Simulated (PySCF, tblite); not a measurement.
# C3H7BrSi2: geometry, infrared bands and NMR shifts

Wanted: the infrared bands and NMR shifts of C3H7BrSi2 (`C[SiH2]C#C[SiH2]Br`), by calculation.

The runs use tblite 0.8.0 and PySCF 2.14.0, with density-fitted response routines of our own; the level of theory stands in each step. All values are computed, except where a source is named. Atoms are numbered from 0 throughout.

### 1 The starting structure

13 atoms, charge 0, multiplicity 1; geometry from: force field or distance geometry start.

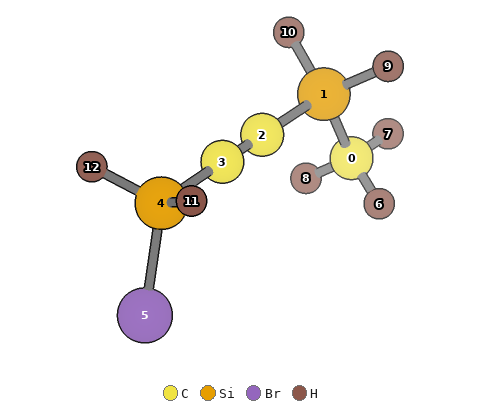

The starting geometry (carbon yellow, silicon amber, bromine purple, hydrogen brown), atoms numbered.

### 2 Optimising the geometry with GFN2-xTB

The job: settings as JSON, then the geometry in Å.

```
{"job": {"kind": "relax", "xc": "GFN2-xTB", "basis": "xTB"}, "charge": 0, "multiplicity": 1}
C     -2.378100     1.121000     0.466000
Si    -1.613600    -0.532100     0.699800
C      0.200300    -0.555500     0.188200
C      1.343800    -0.544900    -0.162700
Si     3.137400    -0.544200    -0.676900
Br     3.634300     1.490000    -1.411600
H     -1.871200     1.894600     1.049200
H     -3.429600     1.119700     0.782100
H     -2.348100     1.423700    -0.583000
H     -1.711100    -0.924500     2.144400
H     -2.360700    -1.553600    -0.075700
H      4.026000    -0.881100     0.457300
H      3.366300    -1.512600    -1.773500
```

Started as:

```
$ OMP_NUM_THREADS=1 python probes_run.py task.json out
```

The driver reads the jobs from task.json and runs them one after another.

Log:

```text
step      E/eV     max force
  0    -476.33528    2.114
  1    -476.32743    4.062
  2    -476.42144    0.434
  3    -476.42807    0.237
  4    -476.43615    0.226
  5    -476.44174    0.265
  6    -476.44873    0.241
  7    -476.45282    0.156
  8    -476.45530    0.118
  9    -476.45704    0.118
 10    -476.45837    0.088
 11    -476.45922    0.074
 12    -476.45984    0.074
 13    -476.46044    0.075
 14    -476.46104    0.090
 15    -476.46148    0.067
 16    -476.46168    0.031
 17    -476.46175    0.026
 18    -476.46181    0.028
 19    -476.46191    0.043
 20    -476.46203    0.047
 21    -476.46215    0.034
 22    -476.46225    0.031
 23    -476.46234    0.025
 24    -476.46242    0.027
 25    -476.46250    0.027
 26    -476.46255    0.017
 27    -476.46260    0.017
 28    -476.46264    0.020
 29    -476.46272    0.029
 30    -476.46286    0.041
 31    -476.46309    0.046
 32    -476.46339    0.046
 33    -476.46372    0.042
 34    -476.46402    0.045
 35    -476.46427    0.048
 36    -476.46448    0.048
 37    -476.46470    0.044
 38    -476.46495    0.056
 39    -476.46520    0.059
 40    -476.46536    0.036
 41    -476.46545    0.029
 42    -476.46552    0.029
 43    -476.46560    0.031
 44    -476.46569    0.032
 45    -476.46575    0.018
 46    -476.46578    0.012
 47    -476.46580    0.013
 48    -476.46583    0.015
 49    -476.46585    0.011
 50    -476.46585    0.005
```

Hardware: 1 thread of Arm Neoverse N1, shared host.

Step by step: (not every step is listed) (the energy doesn't fall at every step)

```csv
step,energy from step 0 (eV),largest force (eV/Å)
0,0.0000,2.1137
1,0.0079,4.0615
2,-0.0862,0.4341
3,-0.0928,0.2367
4,-0.1009,0.2263
5,-0.1065,0.2650
6,-0.1135,0.2407
7,-0.1175,0.1562
8,-0.1200,0.1178
11,-0.1239,0.0739
14,-0.1258,0.0896
17,-0.1265,0.0257
20,-0.1268,0.0470
23,-0.1271,0.0246
26,-0.1273,0.0171
29,-0.1274,0.0287
32,-0.1281,0.0461
35,-0.1290,0.0483
38,-0.1297,0.0562
41,-0.1302,0.0295
44,-0.1304,0.0320
45,-0.1305,0.0180
46,-0.1305,0.0117
47,-0.1305,0.0133
48,-0.1305,0.0146
49,-0.1306,0.0112
50,-0.1306,0.0055
```

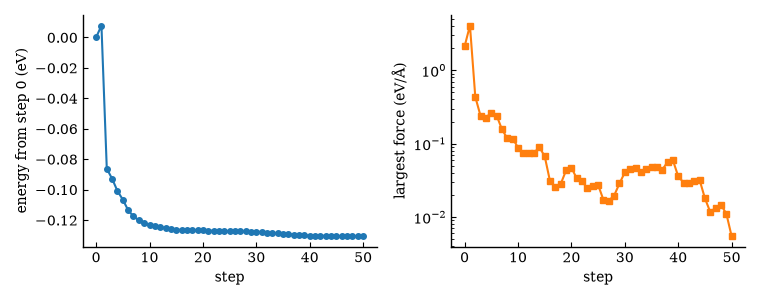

Energy and force, step by step.

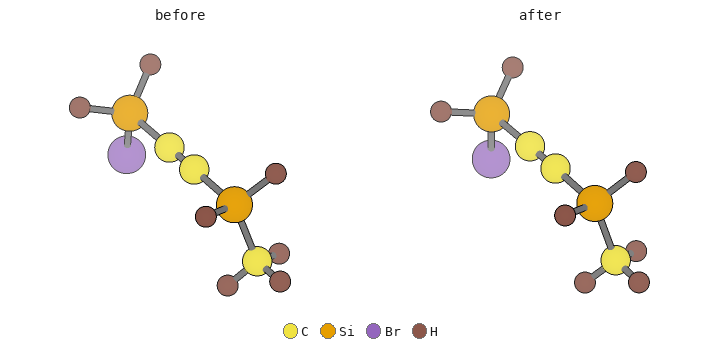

The geometry before (left) and after (right).

Close pairs (by a distance rule), those that changed most:

```csv
bond,before (Å),after (Å),change (Å)
C0–Si1,1.836,1.896,+0.059
Si1–H9,1.500,1.468,-0.032
Si1–C2,1.885,1.857,-0.028
C3–Si4,1.866,1.840,-0.026
Si4–H12,1.481,1.456,-0.025
Si4–H11,1.480,1.456,-0.024
Si1–H10,1.484,1.468,-0.016
Si4–Br5,2.219,2.234,+0.015
```

The end geometry stands in the next job.

### 3 Infrared spectrum with GFN2-xTB

The job: settings as JSON, then the geometry in Å.

```
{"job": {"kind": "ir", "xc": "GFN2-xTB", "basis": "xTB"}, "charge": 0, "multiplicity": 1}
C     -2.294349     1.144647     0.434522
Si    -1.639093    -0.608112     0.738169
C      0.144314    -0.632299     0.220666
C      1.305807    -0.626902    -0.121723
Si     3.066259    -0.567394    -0.654241
Br     3.447283     1.517177    -1.361662
H     -1.737542     1.880466     1.008840
H     -3.340044     1.225405     0.718980
H     -2.214013     1.420128    -0.613774
H     -1.686000    -0.963105     2.161902
H     -2.346290    -1.599518    -0.081882
H      3.977492    -0.770689     0.462619
H      3.311786    -1.419318    -1.808735
```

Log:

```text
mode    cm-1     km/mol
  1       7.5      2.94
  2      36.2      2.53
  3      99.1      1.95
  4     101.9      3.65
  5     130.9      2.15
  6     214.8     15.42
  7     245.3      0.01
  8     305.7      6.54
  9     390.3     24.97
 10     454.0      2.26
 11     460.2     34.26
 12     483.0    146.93
 13     562.4     20.88
 14     581.8      0.09
 15     668.3    345.47
 16     714.6    445.72
 17     756.6    140.19
 18     763.8    122.14
 19     776.4    346.51
 20     832.7     77.48
 21     834.0     47.07
 22     880.9    456.23
 23    1374.6      7.77
 24    1484.2      0.40
 25    1484.6      0.07
 26    2216.0    425.61
 27    2228.8    216.30
 28    2245.8      9.18
 29    2320.1    320.37
 30    2334.0    183.78
 31    3033.3     31.27
 32    3034.3     48.52
 33    3038.0      1.28
```

The strongest bands and the atoms that carry them (share of the mass-weighted mode):

```csv
cm⁻¹,km/mol,atoms
668,345.5,"H10 36 %, H9 36 %"
715,445.7,"H11 38 %, H12 38 %"
776,346.5,"H10 35 %, H9 35 %, Si1 15 %"
881,456.2,"C2 29 %, C3 29 %, Si1 18 %, Si4 13 %"
2216,425.6,"H10 52 %, H9 44 %"
2229,216.3,"H9 53 %, H10 45 %"
2320,320.4,"H11 49 %, H12 46 %"
2334,183.8,"H12 51 %, H11 48 %"
```

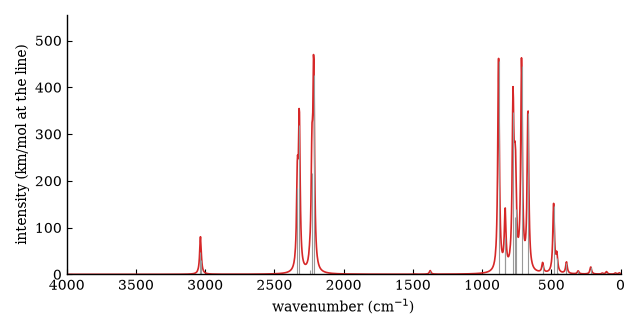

The infrared spectrum from these modes, unscaled. Lines are broadened to a width of 14 cm⁻¹ (Lorentzian).

### 4 Nuclear shieldings: PBE0/pcSseg-1

The job, as its differences from that of step 3:

```diff
@@ -1,2 +1,2 @@
-{"job": {"kind": "ir", "xc": "GFN2-xTB", "basis": "xTB"}, "charge": 0, "multiplicity": 1}
+{"job": {"kind": "nmr", "xc": "PBE0", "basis": "pcSseg-1"}, "charge": 0, "multiplicity": 1}
 C     -2.294349     1.144647     0.434522
```

With the program's defaults for keys left out, this is: GIAO PBE0/pcSseg-1 NMR shielding, non-relativistic, gas phase.

Log:

```text
coarse grid: 53000 points
cycle   1  E = -3270.6142945424  dE = -8.672e-01  |g| = 8.029e-01  |ddm| = 3.471e+00
cycle   2  E = -3270.6062493767  dE =  8.045e-03  |g| = 5.673e-01  |ddm| = 1.002e+00
cycle   3  E = -3270.6674304307  dE = -6.118e-02  |g| = 1.808e-01  |ddm| = 6.537e-01
cycle   4  E = -3270.6737082422  dE = -6.278e-03  |g| = 1.038e-01  |ddm| = 1.996e-01
cycle   5  E = -3270.6763012869  dE = -2.593e-03  |g| = 1.963e-02  |ddm| = 7.961e-02
cycle   6  E = -3270.6763891386  dE = -8.785e-05  |g| = 1.905e-03  |ddm| = 1.497e-02
cycle   7  E = -3270.6763897297  dE = -5.911e-07  |g| = 6.890e-04  |ddm| = 2.738e-03
final grid: 108160 points
cycle   8  E = -3270.6763792939  dE = -1.274e-09  |g| = 7.582e-04  |ddm| = 2.221e-03
cycle   9  E = -3270.6763792421  dE =  5.177e-08  |g| = 8.736e-04  |ddm| = 1.583e-03
cycle  10  E = -3270.6763794402  dE = -1.980e-07  |g| = 1.313e-04  |ddm| = 8.532e-04
cycle  11  E = -3270.6763794442  dE = -4.008e-09  |g| = 3.128e-05  |ddm| = 1.005e-04
cycle  12  E = -3270.6763794445  dE = -2.565e-10  |g| = 3.910e-06  |ddm| = 2.867e-05
converged SCF energy = -3270.6763794445

GIAO shielding tensors (ppm)
atom      isotropic    diamagn.    paramagn.     s11        s22        s33       span
  0 C      192.170     253.571     -61.401    188.097    190.913    197.499      9.402
  1 Si     417.660     882.156    -464.496    394.592    405.537    452.851     58.259
  2 C       63.910     264.594    -200.684    -31.609    -29.299    252.639    284.248
  3 C       73.618     265.343    -191.725    -27.125    -15.251    263.229    290.354
  4 Si     396.879     879.425    -482.546    376.366    381.200    433.070     56.704
  5 Br    2718.763    3125.996    -407.233   2506.472   2761.715   2888.101    381.629
  6 H       31.164      31.708      -0.544     26.833     29.010     37.650     10.817
  7 H       31.580      27.852       3.728     27.002     27.915     39.823     12.821
  8 H       31.165      31.914      -0.749     26.833     29.013     37.650     10.816
  9 H       27.242      28.926      -1.683     23.645     25.698     32.385      8.739
 10 H       27.242      29.038      -1.795     23.644     25.697     32.386      8.741
 11 H       26.310      27.136      -0.826     21.746     24.688     32.495     10.749
 12 H       26.311      27.262      -0.952     21.746     24.689     32.497     10.751
```

Wall time 58 s (1 thread of Arm Neoverse N1, shared host); peak memory 0.84 GiB.

The references, computed at this level on geometries of the same kind, shield at (ppm): ¹H TMS 31.72, ¹³C TMS 186.9, ²⁹Si TMS 349.2, ⁷⁹Br HBr 2622. Their shielding less the atom's gives the shift. The references are single molecules in the gas phase. Atoms listed in one row are averaged.

```csv
atoms,environment,σ (ppm),δ (ppm),δ scaled to CDCl3
C2,alkyne carbon,63.9,123.0,118.1
C3,alkyne carbon,73.6,113.3,108.7
C0,methyl carbon bonded to Si,192.2,-5.2,-7.0
"H11, H12","hydrogen on a silicon bonded to C, Br",26.31,5.41,–
"H9, H10",hydrogen on a silicon bonded to 2 C,27.24,4.47,–
"H6, H7, H8",hydrogen on a methyl carbon bonded to Si,31.30,0.41,0.50
Si4,"silicon bonded to C, Br, 2 H",396.9,-47.7,–
Si1,"silicon bonded to 2 C, 2 H",417.7,-68.5,–
Br5,bromine bonded to Si,2719,-97,–
```

The scaled column applies a straight-line fit of computed shieldings to shifts measured in CDCl3, with any fitted terms for Cl, Br or S neighbours (root-mean-square error 0.16 ppm for H, 1.9 ppm for C).

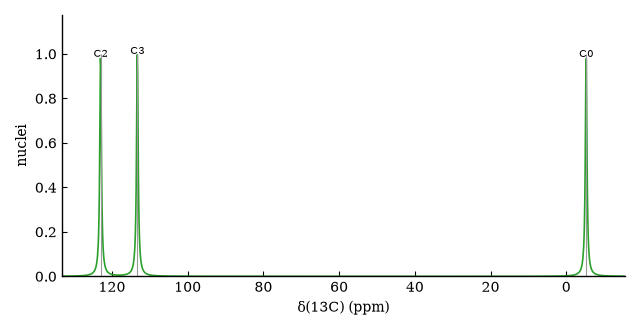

¹³C lines at the computed shifts, without couplings. Lines are broadened to a width of 0.51 ppm (Lorentzian).

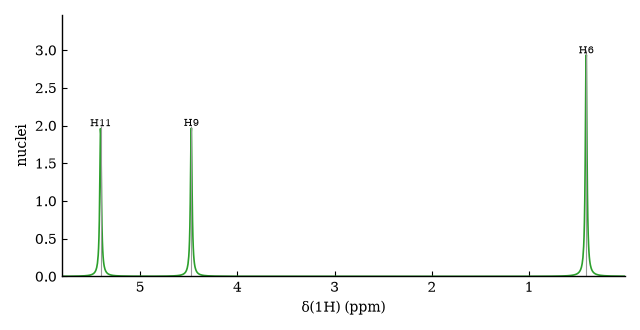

¹H lines at the computed shifts, without couplings. Lines are broadened to a width of 0.02 ppm (Lorentzian).

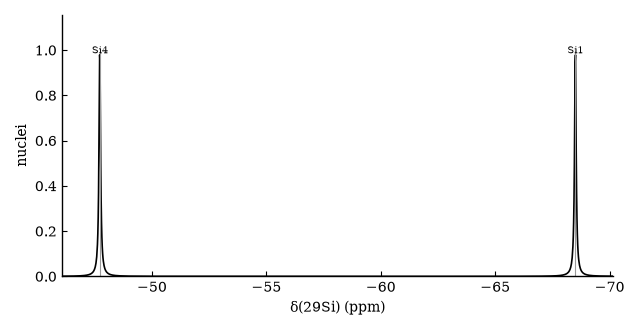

²⁹Si lines at the computed shifts, without couplings. Lines are broadened to a width of 0.08 ppm (Lorentzian).

Charges from the same density, by scheme (e):

```csv
atoms,Mulliken,IAO,Hirshfeld,ESP fit
C0,-0.63,-0.71,-0.20,-0.64
Si1,0.67,0.79,0.38,0.74
C2,-0.26,-0.28,-0.13,-0.39
C3,-0.32,-0.34,-0.16,0.03
Si4,0.75,0.76,0.36,0.15
Br5,-0.37,-0.26,-0.12,-0.15
```

Hirshfeld charges:

C0 -0.20; Si1 0.38; C2 -0.13; C3 -0.16; Si4 0.36; Br5 -0.12; H6 0.05; H7 0.05; H8 0.05; H9 -0.07; H10 -0.07; H11 -0.06; H12 -0.06

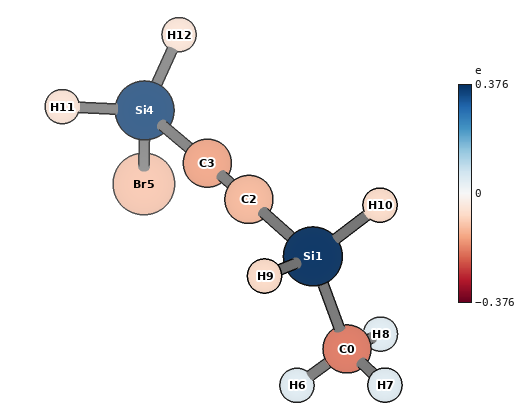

Hirshfeld charges, as colours on the atoms.

Mayer bond orders: C0–Si1 0.97, Si1–C2 0.92, C2–C3 2.49, C3–Si4 0.97, Si4–Br5 0.93.

The fields below are evaluated on a grid from the run's orbitals.

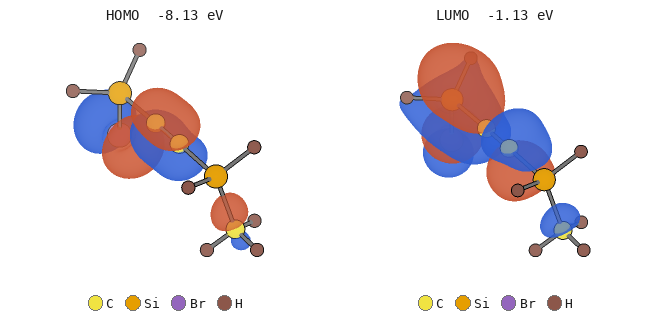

PBE0/pcSseg-1 orbitals near the gap, drawn at the value that encloses 70 % of each; the two colours are the two signs.

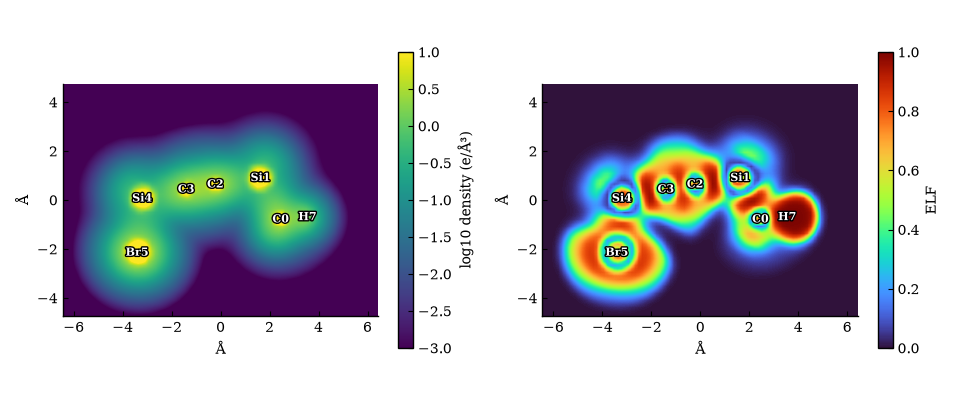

Density (left) and ELF (right) in a plane through or near 7 of the atoms.

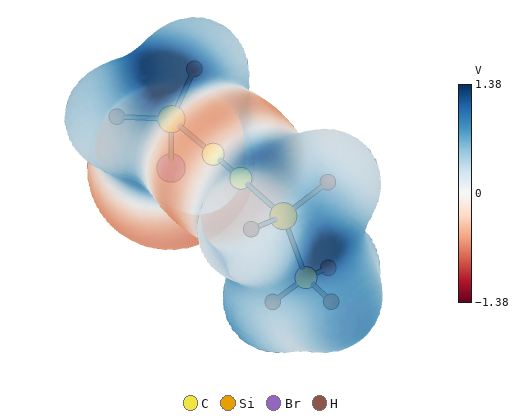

Electrostatic potential on the surface of density 0.002 e/bohr³; red is low, blue high. It runs from -0.68 V near C3 to 1.38 V near H12.

### 5 Summary of results

```
                                                              quantity                   value
                             strongest single infrared mode (GFN2-xTB)    881 cm⁻¹, 456 km/mol
                                          zero-point energy (GFN2-xTB)           50.2 kcal/mol
                                ¹³C shifts against TMS (PBE0/pcSseg-1)  123.0, 113.3, -5.2 ppm
¹H shifts against TMS (PBE0/pcSseg-1, means over atoms taken as alike)    5.41, 4.47, 0.41 ppm
                               ²⁹Si shifts against TMS (PBE0/pcSseg-1)        -47.7, -68.5 ppm
                               ⁷⁹Br shifts against HBr (PBE0/pcSseg-1)                 -97 ppm
                                 surface potential, least and greatest      -0.68 V and 1.38 V
```

What this shows: Relaxing lowered the energy by 0.131 eV in 50 steps; the close pair that moved most is C0–Si1, from 1.836 to 1.896 Å. No mode is imaginary among the 33: a minimum at this level. The strongest single mode, at 881 cm⁻¹, is carried by C2, C3, Si1, Si4. GFN2-xTB is a fitted tight-binding method: band positions and strengths are rough. Its intensities can rank the bands wrongly. At PBE0/pcSseg-1: Shielding is most anisotropic at Br5 (span 382 ppm, paramagnetic term -407 ppm). At PBE0/pcSseg-1, counted by nearest atom on the grid, the HOMO lies on Br5 40 %; C2, C3 about 25 % each, the LUMO on C2, C3 about 21 % each; Si4 17 %. Spin-orbit coupling is left out, which matters for shieldings and couplings at and beside the heavy atoms.
